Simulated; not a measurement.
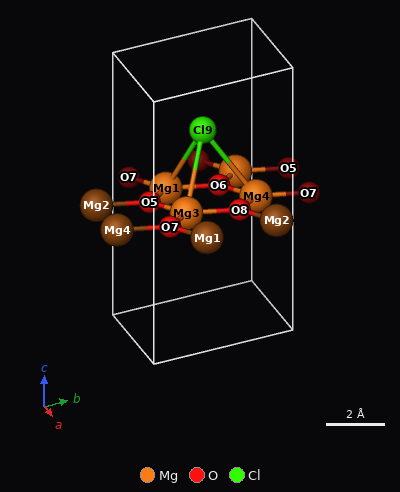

Fig. 1: The structure (ball-and-stick view of the cell of the calculation, with the vacuum cut short, seen slightly off an axis; neighbours outside the cell are drawn fainter; atoms are numbered from 1 in the order of the input). An atom can appear more than once, as a periodic image.

# Mg4ClO4: single-point calculation (part 1 of 2)

The run: single-point calculation of Mg4ClO4 (slab, 9 atoms in the cell). Method and program: DFT PBE+D3(BJ), scalar-relativistic, plane waves, PAW, PAW set soft_1, spin-polarised.

Figures and captions count atoms from 1; the log counts them from 0 in places.

The program's output
```
Engine: dft, aarch64-unknown-linux-gnu
Pseudopotentials: kind: paw
Pseudopotential: Mg, paw, valence charge 10, recommended cutoff 420 eV (normal), [file]
Pseudopotential: O, paw, valence charge 6, recommended cutoff 420 eV (normal), [file]
Pseudopotential: Cl, paw, valence charge 7, recommended cutoff 420 eV (normal), [file]
Functional definition: PBE
  parameter kappa = 0.804
  parameter beta = 0.06672455060314922
  exchange = pbe_x(kappa = kappa, mu = beta*pi^2/3)
  correlation = pbe_c(beta = beta)
Crystal: 9 atoms, lattice volume = 650.460 Å³
Basis set: ecut = 420 eV, 12525 PW (Γ), exchange–correlation on 90×90×240 points (8 copies of the dense FFT grid, shifted against one another)
Bands: 45, of which v1, the nominal top of the filled ones, is band 36 counted from 1 (35 counted from 0)
Symmetry: 6 space group operations
k-points: 7 of 36 (time reversal used)
Non-local potential: Mg, projectors of the file, l = 0: 3, l = 1: 2, l = 2: 1
Non-local potential: O, projectors of the file, l = 0: 2, l = 1: 2, l = 2: 1
Non-local potential: Cl, projectors of the file, l = 0: 2, l = 1: 2, l = 2: 1
PAW form: soft (Blöchl's): semilocal exchange-correlation on the pseudo side does not see the compensation charge
PAW one-centre angular grid: Mg, 110 points (default); XC on 64 Gauss nodes
PAW one-centre angular grid: O, 110 points (default); XC on 64 Gauss nodes
PAW one-centre angular grid: Cl, 110 points (default); XC on 64 Gauss nodes
Initial density: superposition of atomic densities (neutral atoms: chi_scale 0, normalization atom)
Starting moments: Σ|m| = 1 μB on 1 of 9 sites
Initial wavefunctions: pseudopotential atomic-orbital guess
Functional: x = pbe(κ = 0.804, μ = 0.2195149727645171), c = pbe(β = 0.06672455060314922)
SCF iter   1: F=—  HF=-11065.132914 eV  |F-HF|=—  |Δ(HF+E_count)|=         —  Δρ=3.79e-2 (↑3.78e-2 ↓3.79e-2)  dr2=4.56e1  dr2_m=4.33e-2  M=1.000 μB ∫|m|=1.010 μB  β_m=0.30  ethr=3.10e-3  p=-0.000 e·Å  D=-1.28e-5 V/Å  ΔV_dip=0.00 eV  dr2_dipole=1.39e-2  V_vac-E_F(+/−)=8.49/8.49 eV  ⟨swp⟩=10.6  Hψ=3231  notcnv=0  defer=3
efield: sawtooth ramp at fractional position 0.7835 (placed from the atoms, in the widest stretch of the axis that holds none; the zero of the levels goes with the place), width 0.0400; the density the first Hamiltonian is built on has a dipole p = -0.000 e·Å; the dipole correction subtracts the counter field D = -1.28e-5 V/Å, which shifts the + side's vacuum level by +0.00 eV against the − side's; the planar-averaged density in the ramp window peaks in size at 6.4e-6 e/Å³
preconditioner: auto → LDOS  [metal: Δε(μ)=0.009 eV  Ē_g=11.216 eV  σ=0.050 eV  W_gap=0.10  n_scr=64 (ndim 8)  ℏωp=8.1 eV  f_vac=0.688  D(μ)=21.76/eV (n_scr^D=186)]
spin=Collinear: LDOS preconditioning applied to the charge; magnetization (m = ρ↑ − ρ↓) channel mixes plain (no charge-response kernel on spin).
SCF iter   2: F=—  HF=-11055.394811 eV  |F-HF|=—  |Δ(HF+E_count)|=    9.74e0  Δρ=1.69e-2 (↑1.68e-2 ↓1.69e-2)  dr2=1.27e1  dr2_m=2.34e-2  M=1.000 μB ∫|m|=1.013 μB  β_m=0.30  ethr=3.10e-3  p=-0.569 e·Å  D=-1.58e-1 V/Å  ΔV_dip=2.74 eV  dr2_dipole=2.53e-1  V_vac-E_F(+/−)=8.31/5.57 eV  ⟨swp⟩=3.9  Hψ=1299  notcnv=0  defer=50  κ⁻¹=1.0e0(r=1)
SCF iter   3: F=—  HF=-11053.302363 eV  |F-HF|=—  |Δ(HF+E_count)|=    2.09e0  Δρ=9.49e-3 (↑9.49e-3 ↓9.34e-3)  dr2=4.65e0  dr2_m=1.02e-2  M=1.000 μB ∫|m|=1.014 μB  β_m=0.30  ethr=3.10e-3  p=-0.852 e·Å  D=-2.37e-1 V/Å  ΔV_dip=4.10 eV  dr2_dipole=5.37e-1  V_vac-E_F(+/−)=8.10/4.00 eV  ⟨swp⟩=4.6  Hψ=1432  notcnv=0  defer=46  κ⁻¹=2.6e-2(r=2)
SCF iter   4: F=—  HF=-11052.628365 eV  |F-HF|=—  |Δ(HF+E_count)|=   6.74e-1  Δρ=7.02e-3 (↑7.02e-3 ↓6.39e-3)  dr2=2.05e0  dr2_m=2.65e-2  M=1.000 μB ∫|m|=1.011 μB  β_m=0.30  ethr=3.10e-3  p=-0.722 e·Å  D=-2.01e-1 V/Å  ΔV_dip=3.47 eV  dr2_dipole=2.43e-1  V_vac-E_F(+/−)=7.80/4.33 eV  ⟨swp⟩=3.4  Hψ=1102  notcnv=0  defer=44  κ⁻¹=4.9e-3(r=3)
SCF iter   5: F=—  HF=-11052.524713 eV  |F-HF|=—  |Δ(HF+E_count)|=   1.04e-1  Δρ=4.94e-3 (↑4.94e-3 ↓4.04e-3)  dr2=1.06e0  dr2_m=2.49e-2  M=1.000 μB ∫|m|=1.014 μB  β_m=0.30  ethr=2.89e-3  p=-0.753 e·Å  D=-2.10e-1 V/Å  ΔV_dip=3.63 eV  dr2_dipole=2.06e-1  V_vac-E_F(+/−)=7.54/3.91 eV  ⟨swp⟩=3.3  Hψ=1111  notcnv=0  defer=44  κ⁻¹=4.2e-3(r=4)
SCF iter   6: F=—  HF=-11052.450546 eV  |F-HF|=—  |Δ(HF+E_count)|=   7.42e-2  Δρ=4.86e-3 (↑4.86e-3 ↓3.54e-3)  dr2=2.00e-1  dr2_m=5.13e-2  M=1.000 μB ∫|m|=1.016 μB  β_m=0.30  ethr=1.49e-3  p=-0.526 e·Å  D=-1.46e-1 V/Å  ΔV_dip=2.53 eV  dr2_dipole=7.69e-3  V_vac-E_F(+/−)=7.25/4.72 eV  ⟨swp⟩=4.6  Hψ=1368  notcnv=0  defer=40  κ⁻¹=1.3e-3(r=5)
SCF iter   7: F=—  HF=-11052.468102 eV  |F-HF|=—  |Δ(HF+E_count)|=   1.76e-2  Δρ=4.69e-3 (↑2.73e-3 ↓4.69e-3)  dr2=1.19e-1  dr2_m=6.68e-2  M=1.000 μB ∫|m|=1.025 μB  β_m=0.30  ethr=2.81e-4  p=-0.539 e·Å  D=-1.50e-1 V/Å  ΔV_dip=2.59 eV  dr2_dipole=7.26e-3  V_vac-E_F(+/−)=7.29/4.69 eV  ⟨swp⟩=2.9  Hψ=941  notcnv=0  defer=44  κ⁻¹=1.3e-3(r=6)
SCF iter   8: F=—  HF=-11052.491461 eV  |F-HF|=—  |Δ(HF+E_count)|=   2.34e-2  Δρ=4.34e-3 (↑2.18e-3 ↓4.34e-3)  dr2=6.63e-2  dr2_m=5.10e-2  M=1.000 μB ∫|m|=1.031 μB  β_m=0.30  ethr=1.68e-4  p=-0.481 e·Å  D=-1.34e-1 V/Å  ΔV_dip=2.32 eV  dr2_dipole=2.06e-3  V_vac-E_F(+/−)=7.31/5.00 eV  ⟨swp⟩=4.5  Hψ=996  notcnv=0  defer=44  κ⁻¹=4.5e-5(r=7)
SCF iter   9: F=—  HF=-11052.511825 eV  |F-HF|=—  |Δ(HF+E_count)|=   2.04e-2  Δρ=3.91e-3 (↑1.63e-3 ↓3.91e-3)  dr2=4.82e-2  dr2_m=3.71e-2  M=1.000 μB ∫|m|=1.037 μB  β_m=0.30  ethr=9.34e-5  p=-0.466 e·Å  D=-1.30e-1 V/Å  ΔV_dip=2.24 eV  dr2_dipole=1.10e-4  V_vac-E_F(+/−)=7.28/5.03 eV  ⟨swp⟩=2.2  Hψ=796  notcnv=0  defer=44  κ⁻¹=4.5e-6(r=8)
SCF iter  10: F=—  HF=-11052.516745 eV  |F-HF|=—  |Δ(HF+E_count)|=   4.92e-3  Δρ=2.26e-3 (↑1.40e-3 ↓2.26e-3)  dr2=7.53e-3  dr2_m=1.96e-2  M=1.000 μB ∫|m|=1.039 μB  β_m=1.20  ethr=6.79e-5  p=-0.471 e·Å  D=-1.31e-1 V/Å  ΔV_dip=2.26 eV  dr2_dipole=3.11e-5  V_vac-E_F(+/−)=7.27/5.00 eV  ⟨swp⟩=2.0  Hψ=817  notcnv=0  defer=44
Mixer restart at iter 10: flushing history
spin-set hold released at iteration 10 (site moments contracting): the magnetisation degrees of freedom join the quasi-Newton model from the next iteration; the mixer history was flushed
SCF iter  11: F=—  HF=-11052.539603 eV  |F-HF|=—  |Δ(HF+E_count)|=   2.29e-2  Δρ=1.43e-3 (↑3.97e-4 ↓1.43e-3)  dr2=1.63e-2  dr2_m=2.17e-3  M=1.000 μB ∫|m|=1.056 μB  β_m=0.36  ethr=1.06e-5  p=-0.468 e·Å  D=-1.30e-1 V/Å  ΔV_dip=2.25 eV  dr2_dipole=9.52e-5  V_vac-E_F(+/−)=7.27/5.02 eV  ⟨swp⟩=3.0  Hψ=1013  notcnv=0  defer=44
density mixer auto → msr1: a metal under ldos (density of states about μ 1.38 of a free-electron gas's, 64 screened modes)
SCF iter  12: F=—  HF=-11052.538535 eV  |F-HF|=—  |Δ(HF+E_count)|=   1.07e-3  Δρ=8.98e-4 (↑2.10e-4 ↓8.98e-4)  dr2=6.77e-3  dr2_m=1.12e-3  M=1.000 μB ∫|m|=1.057 μB  β_m=0.63  ethr=1.06e-5  p=-0.465 e·Å  D=-1.29e-1 V/Å  ΔV_dip=2.24 eV  dr2_dipole=1.26e-4  V_vac-E_F(+/−)=7.26/5.02 eV  ⟨swp⟩=1.9  Hψ=797  notcnv=0  defer=44
SCF iter  13: F=—  HF=-11052.539259 eV  |F-HF|=—  |Δ(HF+E_count)|=   7.24e-4  Δρ=1.96e-4 (↑1.96e-4 ↓1.01e-4)  dr2=5.71e-4  dr2_m=7.20e-5  M=1.000 μB ∫|m|=1.063 μB  β_m=0.75  ethr=9.53e-6  p=-0.462 e·Å  D=-1.28e-1 V/Å  ΔV_dip=2.22 eV  dr2_dipole=3.03e-5  V_vac-E_F(+/−)=7.24/5.02 eV  ⟨swp⟩=2.0  Hψ=795  notcnv=0  defer=44
SCF iter  14: F=—  HF=-11052.539624 eV  |F-HF|=—  |Δ(HF+E_count)|=   3.65e-4  Δρ=1.66e-4 (↑8.38e-5 ↓1.66e-4)  dr2=1.91e-4  dr2_m=4.97e-5  M=1.000 μB ∫|m|=1.064 μB  β_m=0.66  ethr=8.04e-7  p=-0.460 e·Å  D=-1.28e-1 V/Å  ΔV_dip=2.21 eV  dr2_dipole=8.63e-8  V_vac-E_F(+/−)=7.24/5.02 eV  ⟨swp⟩=2.0  Hψ=910  notcnv=0  defer=44
SCF iter  15: F=—  HF=-11052.539687 eV  |F-HF|=—  |Δ(HF+E_count)|=   6.28e-5  Δρ=1.06e-4 (↑3.10e-5 ↓1.06e-4)  dr2=5.40e-5  dr2_m=2.68e-5  M=1.000 μB ∫|m|=1.064 μB  β_m=0.83  ethr=2.69e-7  p=-0.460 e·Å  D=-1.28e-1 V/Å  ΔV_dip=2.22 eV  dr2_dipole=4.23e-6  V_vac-E_F(+/−)=7.24/5.02 eV  ⟨swp⟩=2.4  Hψ=887  notcnv=0  defer=44
SCF iter  16: F=—  HF=-11052.539681 eV  |F-HF|=—  |Δ(HF+E_count)|=   5.89e-6  Δρ=6.48e-5 (↑1.68e-5 ↓6.48e-5)  dr2=7.58e-5  dr2_m=6.93e-6  M=1.000 μB ∫|m|=1.065 μB  β_m=0.91  ethr=7.60e-8  p=-0.460 e·Å  D=-1.28e-1 V/Å  ΔV_dip=2.21 eV  dr2_dipole=9.05e-6  V_vac-E_F(+/−)=7.23/5.02 eV  ⟨swp⟩=2.6  Hψ=974  notcnv=0  defer=44
SCF iter  17: F=—  HF=-11052.539681 eV  |F-HF|=—  |Δ(HF+E_count)|=   4.12e-7  Δρ=4.89e-5 (↑1.28e-5 ↓4.89e-5)  dr2=4.35e-5  dr2_m=3.06e-6  M=1.000 μB ∫|m|=1.064 μB  β_m=0.96  ethr=7.60e-8  p=-0.459 e·Å  D=-1.28e-1 V/Å  ΔV_dip=2.21 eV  dr2_dipole=4.52e-6  V_vac-E_F(+/−)=7.23/5.02 eV  ⟨swp⟩=1.4  Hψ=602  notcnv=0  defer=44
SCF iter  18: F=—  HF=-11052.539677 eV  |F-HF|=—  |Δ(HF+E_count)|=   3.50e-6  Δρ=1.65e-5 (↑8.04e-6 ↓1.65e-5)  dr2=3.32e-6  dr2_m=2.14e-7  M=1.000 μB ∫|m|=1.064 μB  β_m=0.90  ethr=6.12e-8  p=-0.459 e·Å  D=-1.28e-1 V/Å  ΔV_dip=2.21 eV  dr2_dipole=2.04e-7  V_vac-E_F(+/−)=7.23/5.03 eV  ⟨swp⟩=2.0  Hψ=636  notcnv=0  defer=44
SCF iter  19: F=—  HF=-11052.539679 eV  |F-HF|=—  |Δ(HF+E_count)|=   1.55e-6  Δρ=4.07e-6 (↑2.51e-6 ↓4.07e-6)  dr2=7.13e-8  dr2_m=4.15e-8  M=1.000 μB ∫|m|=1.064 μB  β_m=0.95  ethr=1.41e-10  p=-0.458 e·Å  D=-1.27e-1 V/Å  ΔV_dip=2.21 eV  dr2_dipole=3.50e-9  V_vac-E_F(+/−)=7.23/5.03 eV  ⟨swp⟩=17.0  Hψ=3993  notcnv=0
SCF iter  20: F=-11052.539679 eV  HF=-11052.539679 eV  |F-HF|=4.69e-10  |Δ(HF+E_count)|=   4.92e-7  Δρ=6.85e-7 (↑5.49e-7 ↓6.85e-7)  dr2=9.24e-9  dr2_m=2.37e-10  M=1.000 μB ∫|m|=1.064 μB  ethr=1.00e-10  p=-0.458 e·Å  D=-1.27e-1 V/Å  ΔV_dip=2.21 eV  dr2_dipole=2.46e-11  V_vac-E_F(+/−)=7.23/5.03 eV  ⟨swp⟩=8.8  Hψ=2542  notcnv=0
SCF 1 converged in 20 iterations: F = -11052.539679 eV  dr2 = 9.24e-9
  greatest PAW one-centre occupation: 1.000 electrons in one spin orbital (limit 2), on the Mg atom at site 1 (counted from 0), in its partial waves of l = 1
```

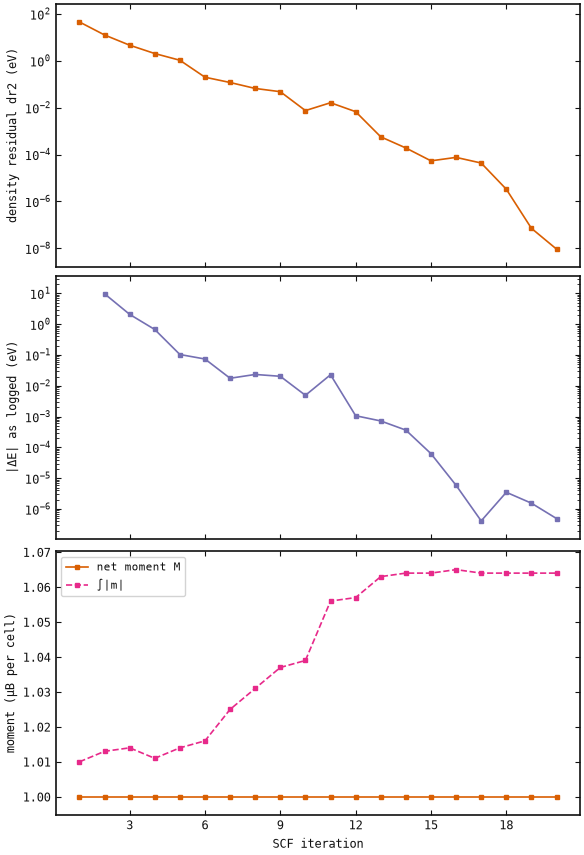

Fig. 2: Convergence of the self-consistent field: density residual dr2, size of the energy change and magnetic moment against the SCF iteration. The residual comes down, with one marked jump up, by a factor of about 2, at step 11. The net moment stays at 1.0 μB per cell.

Timing: the PBE+D3(BJ) single point behind this (9 atoms in its input) took 60 s on one thread of Arm Neoverse V2, with a peak memory of 0.86 GiB. The command was `dft run input.yaml --threads 1 --pin off --max-ram 3072MiB --backend cpu --events-out ev --progress --plain --runs-dir out`. The host was shared, so the time is rough. The program was a development build.
